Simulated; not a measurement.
The neutral francium atom in the configuration [Rn] 7s1 (high spin). It is put inside a hard spherical wall of varying radius. All numbers are computed, not measured: scalar-relativistic Kohn-Sham, PBE, spin-polarised, spherical densities, finite nucleus (the in-house radial solver). Wanted, and plotted below: the pressure on the wall (left axis) and the energy above the free species (right axis).

The pressure grows from 0.0015 GPa at 15 bohr through 0.11 GPa at 10 bohr to 310000 GPa at 1.5 bohr, and the energy above the free species from 0.00512 eV through 0.192 eV to 2938 eV. The pressure is −dE/dV with V = 4πR³/3.

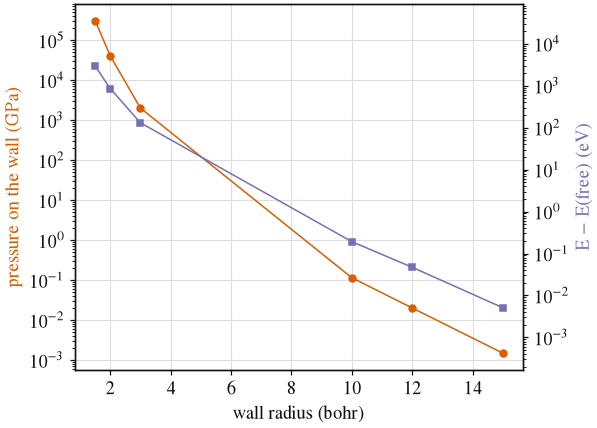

Timing: 8 timed runs behind this took 0.42 to 0.51 s of wall time each (median 0.46 s), on one thread (processor not recorded).
